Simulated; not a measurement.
CmIr2: phonon calculation

- system: CmIr2 (Fd-3m, 6 atoms in the cell)
- method: DFT PBEsol, scalar-relativistic, plane waves, PAW

It belongs to a series of runs on one base structure; here: phonons by finite displacements.

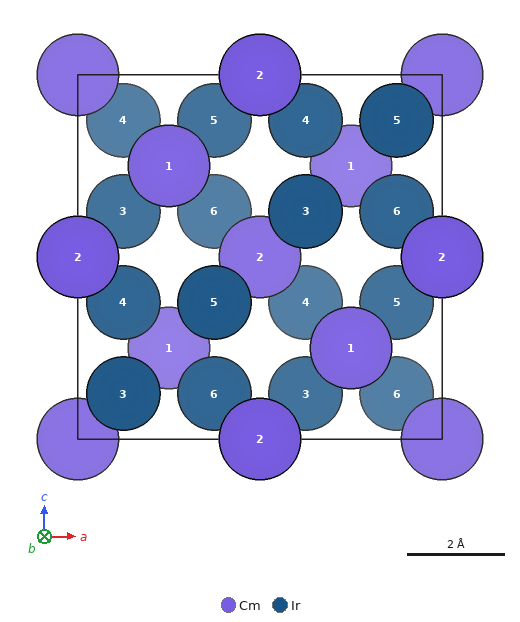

**Figure 1.** The structure (spheres-only view of the cell 4 times as large as that of the calculation, set on its symmetry axes, along the b axis; atoms are numbered from 1 in the order of the input).

**The input**
```yaml
crystal:
  lattice:
    - [0.0, 3.7615394386, 3.7615394386]
    - [3.7615394386, 0.0, 3.7615394386]
    - [3.7615394386, 3.7615394386, 0.0]
  atoms:
    - { symbol: Cm, position: [0.75, 0.75, 0.75], spin: 7.35 }
    - { symbol: Cm, position: [0.5, 0.5, 0.5], spin: 7.35 }
    - { symbol: Ir, position: [0.125, 0.125, 0.125] }
    - { symbol: Ir, position: [0.625, 0.125, 0.125] }
    - { symbol: Ir, position: [0.125, 0.625, 0.125] }
    - { symbol: Ir, position: [0.125, 0.125, 0.625] }
basis:
  ecutwfc: 420
  ecutrho_ratio: 4
kpoints:
  mp_grid: { grid: [8, 8, 8] }
hamiltonian:
  xc: pbesol
scf:
  occupations: { method: gaussian, width: 0.15 }
  lower_state_search: "off"
output: {}
magnetization:
  spin_polarized: true
phonons:
  method: fd
  supercell: [2, 2, 2]
  qpath:
    path:
      - [[0.0, 0.0, 0.0], [0.5, 0.0, 0.5], [0.625, 0.25, 0.625]]
      - [[0.375, 0.375, 0.75], [0.0, 0.0, 0.0], [0.5, 0.5, 0.5], [0.5, 0.25, 0.75], [0.5, 0.0, 0.5]]
    npoints: 6
  temperatures: { t_min: 0, t_max: 1000, t_step: 100 }
  masses: [{ species: Cm, mass: 247.0 }]
checkpoint:
  read: start.run
  write: ck
  compress: false
  write_wavefunctions: false
  write_every: 100000
```

Hardware: 4 threads of Arm Neoverse N1, 24 GiB of memory available, shared host.

Run as:
```bash
dft run input.yaml --threads 4 --pin off --max-ram 8192MiB --backend cpu --events-out ev --progress --plain --runs-dir out
```

**Log**
```
Warning: phonons: the dynamical matrix that this run interpolates holds no multipole term above the dipole-dipole one, and a site of this crystal is no centre of inversion, so its interpolated transverse optical and acoustic branches and sound speeds can stay off near Gamma, and the density of states and the thermodynamics with them. What a run solves at a wave vector of phonons.qpoints, Gamma apart, where the deck admits one, is free of this, and under fd what a larger phonons.supercell samples
Engine: dft, aarch64-unknown-linux-gnu
Pseudopotentials: kind: paw
Pseudopotential: Cm, paw, valence charge 18, recommended cutoff 420 eV (normal), Cm.paw
Pseudopotential: Ir, paw, valence charge 17, recommended cutoff 420 eV (normal), Ir.paw
Functional definition: PBEsol
  exchange = pbesol_x
  correlation = pbesol_c
Error: memory limit exceeded: the `scf loop` phase of `displaced supercell` needs 9.64 GiB against the run's memory maximum of 8.00 GiB; largest carriers: wavefunctions 6.85 GiB, eigensolver slots 0.84 GiB, non-local projections 0.61 GiB, unmodelled-tail allowance 0.36 GiB, projector lines and product scratch 0.19 GiB; non-local projections is the array of inner products of the pseudopotential's projectors with the orbitals, which an SCF loop keeps beside the orbitals for the next solve to start from, for a minimisation of the free energy, a PAW set's density build and a projected closing non-local energy to read, projectors by bands for every k-point of every spin channel, and up to twice that for orbitals of two components: no plan sheds it and a spill directory takes the orbitals, not it: fewer bands or k-points take less; wavefunction blocks cannot be spilled: a `phonons` calculation is not among those that spill (`scf`, `evaluate`, and `md` and `relax` at a fixed cell)
with nothing else changed it takes a maximum of at least 9.65 GiB, with nothing to spare, and 10.61 GiB leaves up to a tenth: --max-ram 10.61GiB where that set the maximum, else more of the term that did, and with no share typed, where 10.61 GiB is over 0.88 of the host's memory or its container's limit, a share of 0.88 or more that holds the maximum too (--max-ram-frac F), where one does; The budget is ten elevenths of this run's memory maximum, which was set by `override`, `--max-ram`. Only more of that lifts it, as far as the next of its terms, where there is one: `probe`, the memory found free on the host or within its container's limit (plus what this process already holds); `hard-limit-fraction`, `--max-ram-frac`'s share of the host's memory or its container's limit, at most the whole. Or run on fewer --threads (every phase holds memory for each worker), or reduce the deck (k-points, bands, cutoff, basis.xc_grid; a resume cannot: its deck is fixed); --dry-run prints the memory plan (there is none under scf.eigensolver.kind: dense, nor of a phonons: deck that is refused for the q-mesh of its integrals; under relax.cell it leaves out what runs after the relaxation; the manual's page Python interface lists what else it leaves out, under The engine at run.memory_plan())
```

**What the run reported**

```tsv
quantity	value
outcome	refused by the program
space group (tolerance 0.01 Å)	Fd-3m (227)
```

**What went wrong**

The program refused the input: “memory limit exceeded: the `scf loop` phase of `displaced supercell` needs 9.64 GiB against the run's memory maximum of 8.00 GiB; largest carriers: wavefunctions 6.85 GiB, eigensolver slots 0.84 GiB, non-local projections 0.61 GiB, unmodelled-tail allowance 0.36 GiB, projector lines and product scratch 0.19 GiB …”
